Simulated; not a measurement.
# Rb2Be6Ir (element-swapped structure): how the settings move a single-point run

Aim: see which settings change the result for Rb2Be6Ir (element-swapped structure), by how much, and at what cost.

Computed with an electronic-structure code (reference: DFT PBE, plane waves, PAW, scalar-relativistic, no spin polarisation, unless a step's input says otherwise).

### 1 Starting point

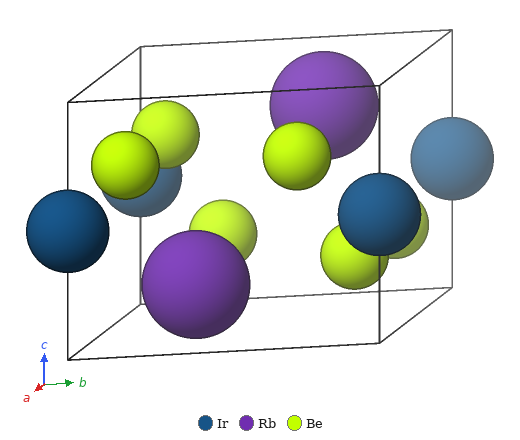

The starting structure, seen slightly off an axis (iridium blue, rubidium purple, beryllium green). Atoms on the faces are drawn again on the opposite ones.

Structure file:

```cif
data_structure
_symmetry_space_group_name_H-M 'P 1'
_symmetry_Int_Tables_number 1
_cell_length_a 6.0356
_cell_length_b 6.0356
_cell_length_c 4.8427
_cell_angle_alpha 90.000
_cell_angle_beta 90.000
_cell_angle_gamma 120.000
_cell_volume 152.78
loop_
_atom_site_label
_atom_site_type_symbol
_atom_site_fract_x
_atom_site_fract_y
_atom_site_fract_z
_atom_site_occupancy
Ir1 Ir 0.00000 0.00000 0.50000 1
Rb1 Rb 0.66670 0.33330 0.19957 1
Rb2 Rb 0.33330 0.66670 0.80043 1
Be1 Be 0.14970 0.29950 0.28620 1
Be2 Be 0.70050 0.85020 0.28620 1
Be3 Be 0.14980 0.85030 0.28620 1
Be4 Be 0.29950 0.14970 0.71380 1
Be5 Be 0.85020 0.70050 0.71380 1
Be6 Be 0.85030 0.14980 0.71380 1
```

### 2 Reference

File input.yaml:

```yaml
crystal:
  lattice:
    - [6.035562, 0.0, 0.0]
    - [-3.017781, 5.226953, 0.0]
    - [0.0, 0.0, 4.842683]
  atoms:
    - { symbol: Ir, position: [0.0, 0.0, 0.5] }
    - { symbol: Rb, position: [0.6667, 0.3333, 0.19957] }
    - { symbol: Rb, position: [0.3333, 0.6667, 0.80043] }
    - { symbol: Be, position: [0.1497, 0.2995, 0.2862] }
    - { symbol: Be, position: [0.7005, 0.8502, 0.2862] }
    - { symbol: Be, position: [0.1498, 0.8503, 0.2862] }
    - { symbol: Be, position: [0.2995, 0.1497, 0.7138] }
    - { symbol: Be, position: [0.8502, 0.7005, 0.7138] }
    - { symbol: Be, position: [0.8503, 0.1498, 0.7138] }
  symmetry: { tolerance: 0.0003 }
kpoints:
  mp_grid: { grid: [4, 4, 4], shift: [0, 0, 0] }
magnetization:
  spin_polarized: false
scf:
  occupations: { method: fermi_dirac }
hamiltonian:
  pseudopotentials: { kind: paw }
  xc: pbe
basis:
  ecutwfc: 420
output:
  forces: true
  stress: true
  eigenvalues: true
```

Started as:

```bash
$ dft run input.yaml --threads 1 --pin off --max-ram 2560MiB --backend cpu --events-out ev --progress --plain --runs-dir out
```

Standard output, shortened:

```text
Warning: the atoms were moved onto the symmetric positions of the space group found under crystal.symmetry.tolerance 3.0e-4 (fractional; no operation is sought that the atoms, as they stand in a round, miss by more than twice it, and no atom is moved by as much as it), and the run uses [...]
Warning: RAYON_NUM_THREADS=1 ignored (pool sized by the plan → 1); use --threads N
[...]
Pseudopotentials: kind: paw
Pseudopotential: Ir, paw, valence charge 17, recommended cutoff 420 eV (normal), Ir.paw
Pseudopotential: Rb, paw, valence charge 9, recommended cutoff 420 eV (normal), Rb.paw
Pseudopotential: Be, paw, valence charge 2, recommended cutoff 420 eV (normal), Be.paw
Functional definition: PBE
[...]
Crystal: 9 atoms, lattice volume = 152.775 Å³
Basis set: ecut = 420 eV, 2963 PW (Γ), exchange–correlation on 90×90×72 points (8 copies of the dense FFT grid, shifted against one another)
Bands: 33, of which v1, the nominal top of the filled ones, is band 24 counted from 1 (23 counted from 0)
Symmetry: 12 space group operations
Space group: P-3m1 (ITA 164), of the structure as read, at distance tolerance 1.6e-3 Å
k-points: 13 of 64
[...]
SCF iter   1: F=—  HF=-19013.217572 eV  |F-HF|=—  |Δ(HF+E_count)|=         —  Δρ=4.06e-3  dr2=2.32e-2  ethr=1.77e-3  ⟨swp⟩=10.2  Hψ=2388  notcnv=0
[...]
SCF iter   7: F=-19013.210240 eV  HF=-19013.210240 eV  |F-HF|=3.15e-8  |Δ(HF+E_count)|=   1.08e-7  Δρ=4.13e-6  dr2=6.51e-8  ethr=2.13e-10  ⟨swp⟩=5.9  Hψ=1967  notcnv=0
[...]
SCF converged after 7 iterations
Free energy (F): -19013.210240 eV
[...]
E sigma→0 (E₀):  -19013.157999 eV
Entropy (-TS):   -0.104481 eV (-11.609 meV/atom)
Fermi energy:    7.696250 eV
[...]
--- Forces (eV/Å), atoms counted from 1 ---
  atom   1  Ir    -0.00000000     0.00000000     0.00000000
  atom   2  Rb     0.00000000    -0.00000000     0.64150210
  atom   3  Rb    -0.00000000     0.00000000    -0.64150210
  atom   4  Be    -0.00000000     3.65456627    -2.39255376
  atom   5  Be    -3.16494723    -1.82728313    -2.39255376
  atom   6  Be     3.16494723    -1.82728313    -2.39255376
  atom   7  Be     3.16494723     1.82728313     2.39255376
  atom   8  Be     0.00000000    -3.65456627     2.39255376
[...]
--- Stress (GPa, compression-positive) ---
       26.026168      -0.000000       0.000000
        0.000000      26.026168       0.000000
        0.000000       0.000000      30.633533
  P = ⅓ Tr σ = 27.5620 GPa (275.620 kbar)
--- Band table (eV; the first three rows and the last of 13) ---
[...]
```

Wall time 4.6 s (1 thread of AMD EPYC 7R43 (Zen 3), shared host); peak memory 0.48 GiB.

### 3 Variant: chi_scale 0.3, xc_grid 2

input.yaml: that of step 2 with these lines changed.

```diff
@@ -22,2 +22,3 @@
   occupations: { method: fermi_dirac }
+  initial_density: { chi_scale: 0.3 }
 hamiltonian:
@@ -27,2 +28,3 @@
   ecutwfc: 420
+  xc_grid: 2
 output:
@@ -31 +33,5 @@
   eigenvalues: true
+  write_density: true
+  write_potential: true
+  elf: true
+  volumetric_format: npy
```

Started as:

```bash
$ dft run input.yaml --threads 1 --pin off --max-ram 2560MiB --backend cpu --events-out ev --progress --plain --runs-dir out
```

Standard output, shortened:

```text
Warning: the atoms were moved onto the symmetric positions of the space group found under crystal.symmetry.tolerance 3.0e-4 (fractional; no operation is sought that the atoms, as they stand in a round, miss by more than twice it, and no atom is moved by as much as it), and the run uses [...]
Warning: RAYON_NUM_THREADS=1 ignored (pool sized by the plan → 1); use --threads N
[...]
[... 5 set-up lines as earlier in the session ...]
[...]
Crystal: 9 atoms, lattice volume = 152.775 Å³
Basis set: ecut = 420 eV, 2963 PW (Γ), exchange–correlation on 90×90×72 points (8 copies of the dense FFT grid, shifted against one another)
Bands: 33, of which v1, the nominal top of the filled ones, is band 24 counted from 1 (23 counted from 0)
[... 1 set-up line as earlier in the session ...]
[...]
the search or the solves at the SCF's close seem to have found levels that the self-consistency loop had missed (the run counts 1). By its estimate they hold under 1e-12 electrons; where the run keeps them, the occupations were computed again with them
[...]
SCF converged after 11 iterations
Free energy (F): -19013.210240 eV
[...]
E sigma→0 (E₀):  -19013.157998 eV
Entropy (-TS):   -0.104483 eV (-11.609 meV/atom)
Fermi energy:    7.696278 eV
[...]
--- Forces (eV/Å), atoms counted from 1 ---
  atom   1  Ir     0.00000000     0.00000000     0.00000000
  atom   2  Rb     0.00000000    -0.00000000     0.64160325
  atom   3  Rb    -0.00000000     0.00000000    -0.64160325
  atom   4  Be    -0.00000000     3.65457539    -2.39249120
  atom   5  Be    -3.16495513    -1.82728769    -2.39249120
  atom   6  Be     3.16495513    -1.82728769    -2.39249120
  atom   7  Be     3.16495513     1.82728769     2.39249120
  atom   8  Be     0.00000000    -3.65457539     2.39249120
[...]
--- Stress (GPa, compression-positive) ---
       26.026206      -0.000000       0.000000
       -0.000000      26.026206       0.000000
        0.000000       0.000000      30.633367
  P = ⅓ Tr σ = 27.5619 GPa (275.619 kbar)
--- Band table (eV; the first three rows and the last of 13) ---
[...]
```

Wall time 7.5 s (1 thread of AMD EPYC 7R43 (Zen 3), shared host); peak memory 0.47 GiB.

Same state: the changed start leaves the energy within 0.5 meV/atom.

### 4 Changing settings: ecutrho_ratio 6

input.yaml: that of step 2 with these lines changed.

```diff
@@ -27,2 +27,3 @@
   ecutwfc: 420
+  ecutrho_ratio: 6
 output:
```

Started as:

```bash
$ dft run input.yaml --threads 1 --pin off --max-ram 2560MiB --backend cpu --events-out ev --progress --plain --runs-dir out
```

Standard output, shortened:

```text
Warning: the atoms were moved onto the symmetric positions of the space group found under crystal.symmetry.tolerance 3.0e-4 (fractional; no operation is sought that the atoms, as they stand in a round, miss by more than twice it, and no atom is moved by as much as it), and the run uses [...]
Warning: RAYON_NUM_THREADS=1 ignored (pool sized by the plan → 1); use --threads N
[...]
[... 5 set-up lines as earlier in the session ...]
[...]
Crystal: 9 atoms, lattice volume = 152.775 Å³
Basis set: ecut = 420 eV, 2963 PW (Γ), exchange–correlation on 100×100×80 points (8 copies of the dense FFT grid, shifted against one another)
Bands: 33, of which v1, the nominal top of the filled ones, is band 24 counted from 1 (23 counted from 0)
[... 1 set-up line as earlier in the session ...]
[...]
SCF iter   7: F=-19013.210253 eV  HF=-19013.210253 eV  |F-HF|=3.06e-8  |Δ(HF+E_count)|=   9.68e-8  Δρ=4.07e-6  dr2=6.37e-8  ethr=2.13e-10  ⟨swp⟩=5.9  Hψ=2000  notcnv=0
[...]
SCF converged after 7 iterations
Free energy (F): -19013.210253 eV
[...]
E sigma→0 (E₀):  -19013.158012 eV
Entropy (-TS):   -0.104481 eV (-11.609 meV/atom)
Fermi energy:    7.696254 eV
[...]
--- Forces (eV/Å), atoms counted from 1 ---
  atom   1  Ir     0.00000000     0.00000000     0.00000000
  atom   2  Rb     0.00000000    -0.00000000     0.64150289
  atom   3  Rb    -0.00000000     0.00000000    -0.64150289
  atom   4  Be    -0.00000000     3.65456826    -2.39255336
  atom   5  Be    -3.16494895    -1.82728413    -2.39255336
  atom   6  Be     3.16494895    -1.82728413    -2.39255336
  atom   7  Be     3.16494895     1.82728413     2.39255336
  atom   8  Be     0.00000000    -3.65456826     2.39255336
[...]
--- Stress (GPa, compression-positive) ---
       26.026186       0.000000       0.000000
        0.000000      26.026186       0.000000
        0.000000       0.000000      30.633566
  P = ⅓ Tr σ = 27.5620 GPa (275.620 kbar)
--- Band table (eV; the first three rows and the last of 13) ---
[...]
```

Run time: 5.6 s. Hardware: 1 thread of AMD EPYC 7R43 (Zen 3), shared host; peak memory 0.51 GiB.

Changing the numerical grids hardly moves the energy: 0.0 meV/atom.

### 5 Changed: mp_grid.shift [0.5, 0.5, 0.5], spin_polarized true, occupations.method methfessel_paxton, occupations.width 0.15

input.yaml: that of step 2 with these lines changed.

```diff
@@ -17,7 +17,7 @@
 kpoints:
-  mp_grid: { grid: [4, 4, 4], shift: [0, 0, 0] }
+  mp_grid: { grid: [4, 4, 4], shift: [0.5, 0.5, 0.5] }
 magnetization:
-  spin_polarized: false
+  spin_polarized: true
 scf:
-  occupations: { method: fermi_dirac }
+  occupations: { method: methfessel_paxton, width: 0.15 }
 hamiltonian:
```

Started as:

```bash
$ dft run input.yaml --threads 1 --pin off --max-ram 2560MiB --backend cpu --events-out ev --progress --plain --runs-dir out
```

Standard output, shortened:

```text
Warning: the atoms were moved onto the symmetric positions of the space group found under crystal.symmetry.tolerance 3.0e-4 (fractional; no operation is sought that the atoms, as they stand in a round, miss by more than twice it, and no atom is moved by as much as it), and the run uses [...]
Warning: crystal.symmetry: narrowed to the stabiliser of the k-point mesh — unitary ops 12 → 4; excluded 8 operations that carry a point of the 4×4×4 mesh (shift [0.5, 0.5, 0.5]) off the mesh (the run samples exactly the mesh kpoints.mp_grid names, as under crystal.symmetry.detect: false, [...]
Warning: RAYON_NUM_THREADS=1 ignored (pool sized by the plan → 1); use --threads N
band count auto-derived: 34 (N_el = 47.0; filled up to band 24; 33 by the electrons, moments and atoms)
[...]
[... 5 set-up lines as earlier in the session ...]
[...]
Crystal: 9 atoms, lattice volume = 152.775 Å³
[...]
Magnetization: 0.0000 μB (23.5000 up, 23.5000 down)
Absolute magnetization: 0.0000 μB (∫|ρ↑−ρ↓|)
Spin contamination: 0.0000 ħ² per cell (⟨S²⟩ above its minimum at these occupations)
Per-site moments (μB) at R_I (Å): [(0.0, 0.7742136543404173), (0.0, 1.2523374759599812), (0.0, 1.2523374759599812), (0.0, 0.7742136543404174), (0.0, 0.7742136543404176), (0.0, 0.7742136543404176), (0.0, 0.7742136543404174), (0.0, 0.7742136543404176), (0.0, 0.7742136543404173)]
Free energy (F): -19013.156970 eV
[...]
E sigma→0 (E₀):  -19013.154389 eV
Entropy (-TS):   -0.010325 eV (-1.147 meV/atom)
Fermi energy:    7.809557 eV
[...]
--- Forces (eV/Å), atoms counted from 1 ---
  atom   1  Ir     0.00000000     0.00000000     0.00000000
  atom   2  Rb    -0.02011656     0.01161430     0.69301982
  atom   3  Rb     0.02011656    -0.01161430    -0.69301982
  atom   4  Be    -0.01250335     3.73497797    -2.38049036
  atom   5  Be    -3.24083748    -1.85666076    -2.38049036
  atom   6  Be     3.25528853    -1.87944171    -2.33906012
  atom   7  Be     3.24083748     1.85666076     2.38049036
  atom   8  Be     0.01250335    -3.73497797     2.38049036
[...]
--- Stress (GPa, compression-positive) ---
       26.345101       0.006862       0.066525
        0.006862      26.353025      -0.038408
        0.066526      -0.038409      28.818300
  P = ⅓ Tr σ = 27.1721 GPa (271.721 kbar)
--- Band table (eV; the first three rows and the last of 40) ---
[...]
```

Wall time 18 s (1 thread of AMD EPYC 7R43 (Zen 3), shared host); peak memory 0.59 GiB.

Changing the k-point mesh, spin polarisation and smearing moves the energy by +0.4 meV/atom (σ→0 values), and the pressure goes from 27.6 to 27.2 GPa and the largest force goes from 4.37 to 4.43 eV/Å. Cost: 16 SCF cycles against 7, 18 s against 4.6 s.

### 6 Variant: symmetry.detect false, lower_state_search off, ecutwfc 500 eV, tolerance left out

input.yaml: that of step 2 with these lines changed.

```diff
@@ -15,3 +15,3 @@
     - { symbol: Be, position: [0.8503, 0.1498, 0.7138] }
-  symmetry: { tolerance: 0.0003 }
+  symmetry: { detect: false }
 kpoints:
@@ -22,2 +22,3 @@
   occupations: { method: fermi_dirac }
+  lower_state_search: "off"
 hamiltonian:
@@ -26,3 +27,3 @@
 basis:
-  ecutwfc: 420
+  ecutwfc: "500 eV"
 output:
@@ -31 +32,5 @@
   eigenvalues: true
+  write_density: true
+  write_potential: true
+  elf: true
+  volumetric_format: npy
```

Started as:

```bash
$ dft run input.yaml --threads 1 --pin off --max-ram 2560MiB --backend cpu --events-out ev --progress --plain --runs-dir out
```

Standard output, shortened:

```text
Warning: RAYON_NUM_THREADS=1 ignored (pool sized by the plan → 1); use --threads N
[...]
[... 5 set-up lines as earlier in the session ...]
[...]
Crystal: 9 atoms, lattice volume = 152.775 Å³
Basis set: ecut = 500 eV, 3809 PW (Γ), exchange–correlation on 90×90×72 points (8 copies of the dense FFT grid, shifted against one another)
Bands: 33, of which v1, the nominal top of the filled ones, is band 24 counted from 1 (23 counted from 0)
Symmetry: 1 space group operations
k-points: 36 of 64 (time reversal used)
[...]
SCF converged after 7 iterations
Free energy (F): -19013.214273 eV
[...]
E sigma→0 (E₀):  -19013.162033 eV
Entropy (-TS):   -0.104479 eV (-11.609 meV/atom)
Fermi energy:    7.696186 eV
[...]
--- Forces (eV/Å), atoms counted from 1 ---
  atom   1  Ir    -0.00000075    -0.00000044    -0.00000000
  atom   2  Rb    -0.00157938     0.00091290     0.64161846
  atom   3  Rb     0.00158074    -0.00091231    -0.64161848
  atom   4  Be     0.00091805     3.65452682    -2.39246670
  atom   5  Be    -3.16440164    -1.82816456    -2.39247124
  atom   6  Be     3.16434900    -1.82686975    -2.39207863
  atom   7  Be     3.16446314     1.82806392     2.39247302
  atom   8  Be    -0.00103607    -3.65452592     2.39246640
[...]
--- Stress (GPa, compression-positive) ---
       26.026770      -0.002246       0.002197
       -0.002246      26.024146      -0.001253
        0.002197      -0.001253      30.632880
  P = ⅓ Tr σ = 27.5613 GPa (275.613 kbar)
--- Band table (eV; the first three rows and the last of 36) ---
[...]
```

Run time: 27 s. Hardware: 1 thread of AMD EPYC 7R43 (Zen 3), shared host; peak memory 0.54 GiB.

Changing the use of symmetry, search for lower states and cutoff leaves the energy as it was (-0.4 meV/atom).

### 7 Comparison

| run | ending | energy change | pressure (GPa) | gap (eV) | force (eV/Å) | cycles | time |
| --- | --- | --- | --- | --- | --- | --- | --- |
| reference | converged | 0 | 27.6 | 0.00 | 4.37 | 7 | 4.6 s |
| 1: chi_scale 0.3, xc_grid 2 | converged | 0.0 meV/atom | 27.6 | 0.00 | 4.37 | 11 | 7.5 s |
| 2: ecutrho_ratio 6 | converged | 0.0 meV/atom | 27.6 | 0.00 | 4.37 | 7 | 5.6 s |
| 3: mp_grid.shift [0.5, 0.5, 0.5], spin_polarized true, occupations.method methfessel_paxton, occupations.width 0.15 | converged | +0.4 meV/atom (σ→0) | 27.2 | 0.00 | 4.43 | 16 | 18 s |
| 4: symmetry.detect false, lower_state_search off, ecutwfc 500 eV, tolerance left out | converged | -0.4 meV/atom | 27.6 | 0.00 | 4.37 | 7 | 27 s |

Times don't compare one to one where runs were asked for different outputs or read a saved state (see the inputs); cycles may leave out searches for a lower state.

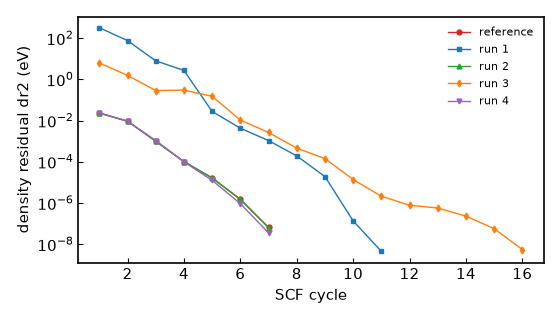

Residual by cycle in the longest SCF loop of each run; runs are numbered as in the table.

The pressure spans 27.2 to 27.6 GPa over the reference and the converged variants. The structure is not at rest: the sound run finds 28 GPa, so these are no properties of the relaxed crystal. 

The reference has limits of its own: it is run without spin, though an odd electron count or open d shells could carry moments; its mesh is coarse for a cell with so small a gap or none; the structure is made up and not relaxed.
